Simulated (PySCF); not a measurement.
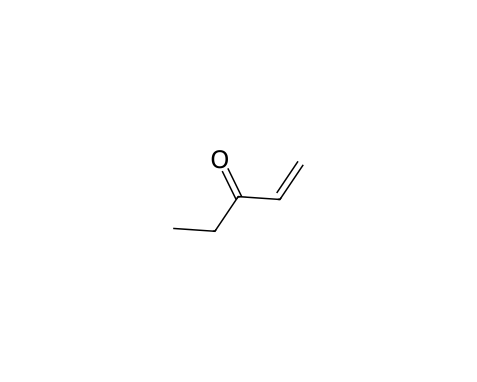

Structural formula above. The geometry was computed by an optimisation with PBE0-D3(BJ)/def2-SVP. No frequency run is at hand to confirm it as a minimum.

Describe the 3D structure.

Formula C5H8O. SMILES: `C=CC(=O)CC`. It has no ring. Among its groups: ketone, alkene. Coordination: 3 C trigonal planar; 2 C tetrahedral.

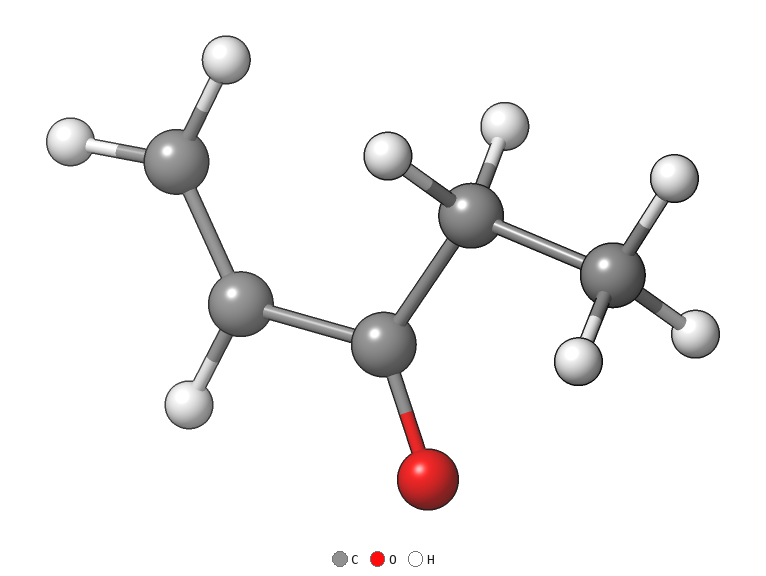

Cost: the PBE0-D3(BJ)/def2-SVP geometry optimisation behind this (14 atoms in its input) needed 40 s of wall time on one thread (processor not recorded).
